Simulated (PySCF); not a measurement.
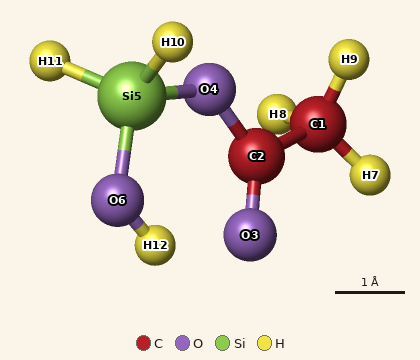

*The structure as given in the input (ball-and-stick view, seen at a tilt; atoms are numbered from 1 in the order of the input).*

Bond lengths as drawn: C–C 1.50 Å, C–H 1.09 Å, C–O 1.21 to 1.32 Å, H–O 0.97 Å, H–Si 1.45 Å and O–Si 1.61 to 1.68 Å.

C₂H₆O₃Si: excited-state calculation

The run: excited-state calculation of C₂H₆O₃Si. Method and program: TDA X3LYP/3-21G, vertical, gas phase, core orbitals frozen in the response (PySCF 2.14.0).

The geometry comes from this level: GFN2-xTB. It belongs to a series of runs on one base structure; here: X3LYP/3-21G; 12 states, TDA; aux def2-qzvpp-jkfit; guess vsap.

The input
```
{"job": {"kind": "uv", "xc": "X3LYP", "basis": "3-21G", "nstates": 12, "ntriplets": 2, "tda": true, "scf": {"aux": "def2-qzvpp-jkfit", "guess": "vsap"}}, "charge": 0, "multiplicity": 1}
C      2.101200     0.039720     0.190412
C      0.631015    -0.255667     0.317765
O      0.174745    -1.092122     1.059648
O     -0.107925     0.488899    -0.481387
Si    -1.776485     0.456124    -0.671290
O     -2.436911    -0.684969     0.255305
H      2.633967    -0.344983     1.054934
H      2.473932    -0.452596    -0.706416
H      2.257585     1.109345     0.082484
H     -2.181143     1.784462    -0.237615
H     -1.935742     0.131735    -2.079860
H     -1.833040    -1.180637     0.822383
```

The first line tells a small driver script what to run in PySCF; the rest is the geometry in Å.

Run as:
```bash
OMP_NUM_THREADS=1 python <driver script> task.json out
```

The program's output
```
final grid: 100200 points
cycle   1  E = -590.6013013546  dE =  2.478e-01  |g| = 2.238e+00  |ddm| = 4.870e+00
cycle   2  E = -589.8797117784  dE =  7.216e-01  |g| = 3.232e+00  |ddm| = 4.954e+00
cycle   3  E = -591.5978518674  dE = -1.718e+00  |g| = 7.413e-01  |ddm| = 2.335e+00
cycle   4  E = -591.6717355105  dE = -7.388e-02  |g| = 3.829e-01  |ddm| = 8.511e-01
cycle   5  E = -591.6982121458  dE = -2.648e-02  |g| = 7.347e-02  |ddm| = 3.381e-01
cycle   6  E = -591.6991727831  dE = -9.606e-04  |g| = 1.666e-02  |ddm| = 7.542e-02
cycle   7  E = -591.6992173428  dE = -4.456e-05  |g| = 6.247e-03  |ddm| = 1.777e-02
cycle   8  E = -591.6992251947  dE = -7.852e-06  |g| = 9.549e-04  |ddm| = 5.313e-03
cycle   9  E = -591.6992253979  dE = -2.031e-07  |g| = 2.914e-04  |ddm| = 1.219e-03
cycle  10  E = -591.6992254178  dE = -1.993e-08  |g| = 4.982e-05  |ddm| = 3.331e-04
cycle  11  E = -591.6992254184  dE = -5.887e-10  |g| = 8.751e-06  |ddm| = 6.042e-05
converged SCF energy = -591.6992254184

Static polarisability (au): isotropic 42.653, principal 34.224 43.320 50.417

Singlet excitations
state   eV       nm        f      main configurations
  1   5.9665    207.8   0.00182   H->L 0.98
  2   7.3983    167.6   0.01945   H-1->L 0.94
  3   7.7039    160.9   0.00077   H-3->L 0.93
  4   7.8879    157.2   0.00840   H-1->L+1 0.97
  5   7.9755    155.5   0.00376   H->L+1 0.98
  6   8.2945    149.5   0.00054   H-1->L+2 0.97
  7   8.3855    147.9   0.02116   H->L+2 0.83, H-2->L 0.12
  8   8.7944    141.0   0.10226   H-2->L 0.50, H->L+2 0.14, H-3->L+1 0.09
  9   8.8130    140.7   0.00939   H-2->L+1 0.89
 10   8.9475    138.6   0.02591   H-3->L+1 0.79, H-3->L+2 0.11
 11   9.2786    133.6   0.00833   H-2->L+2 0.94
 12   9.4049    131.8   0.00014   H-4->L 0.91

Triplet excitations (Tamm-Dancoff, eV): 5.3846 6.0186
```

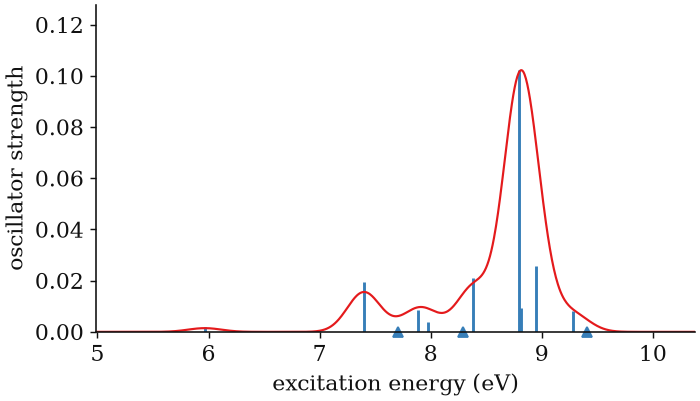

*Computed excitations as sticks (degenerate states added up, dark ones marked on the axis), with a Gaussian envelope of 0.35 eV full width at half maximum, scaled to the tallest.*

Of the 12 states the lowest lies at 5.97 eV (f = 0.002); the strongest line is at 8.79 eV, or 141 nm (f = 0.102).

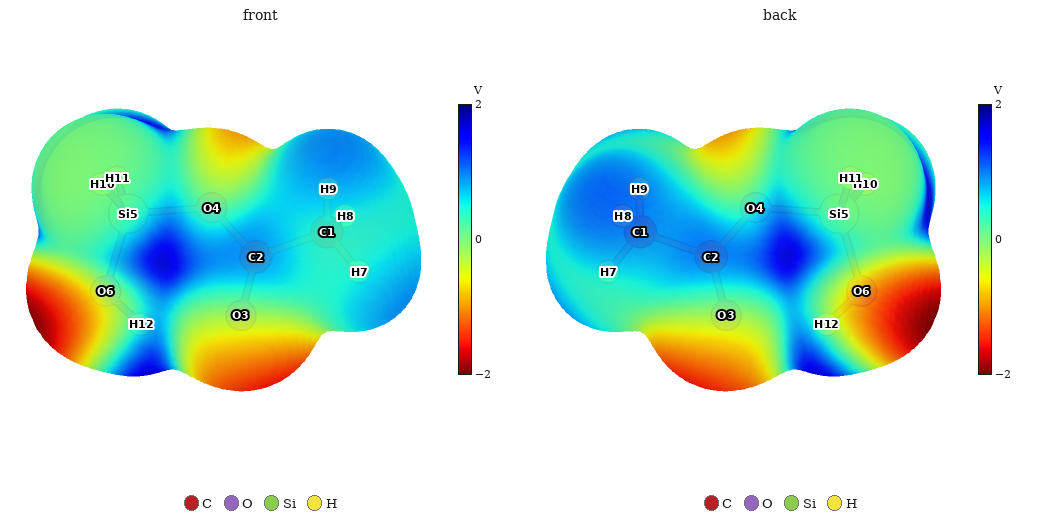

*The molecular electrostatic potential painted on the density surface at 0.002 e/bohr³, seen face on and from behind; the colour scale runs from red (negative) to blue (positive).*

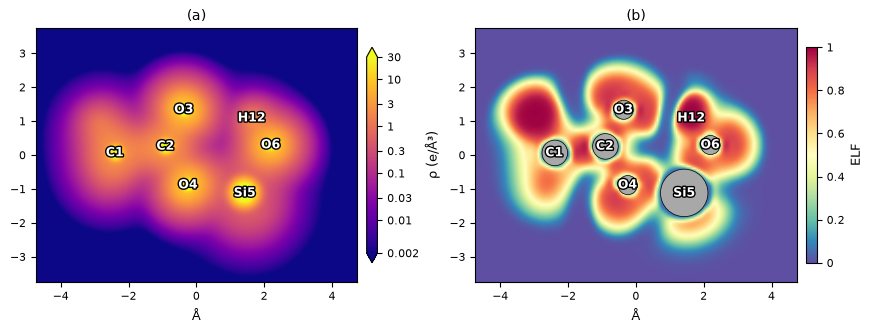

*(a) electron density; (b) ELF on the plane of atoms C1, C2 and O4. Grey discs, where drawn, cover atomic cores.*

The section cuts through C, O, Si and H sites. C–O (1.21 Å): ρ is about 3.1 e/Å³ halfway; the ELF peaks at about 0.85 between the atoms; a double or triple bond. Si–O (1.61 Å): ρ is about 1 e/Å³ halfway; the ELF peaks at about 0.85 between the atoms, which marks a polar covalent bond. O–H (0.97 Å): ρ is about 3.5 e/Å³ halfway, with its minimum of 2.1 e/Å³ about 0.8 Å from O; the ELF climbs to about 1 towards the hydrogen, as it does in any bond to H; a covalent bond by its length.

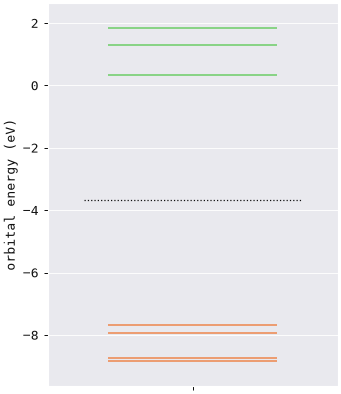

*Orbital energies near the frontier; the dotted line parts filled from empty levels, and levels within 0.02 eV of each other stand side by side.*

Highest filled −7.68 eV, lowest empty 0.33 eV, 8.01 eV apart.

Results in brief

- outcome: converged
- total energy: −591.699225 hartree
- HOMO: −7.68 eV
- LUMO: 0.33 eV
- dipole moment: 2.31 D
- mean polarisability: 42.65 a.u.
- lowest singlet excitation: 5.97 eV
- hardware: 1 CPU thread, shared host
- wall time: 9.6 s
- peak memory: 0.46 GiB

Settings chosen away from the usual ones: X3LYP/3-21G; 12 states, TDA; aux def2-qzvpp-jkfit; guess vsap.

Hardware: one thread of Arm Neoverse V1. The machine was shared with other jobs.
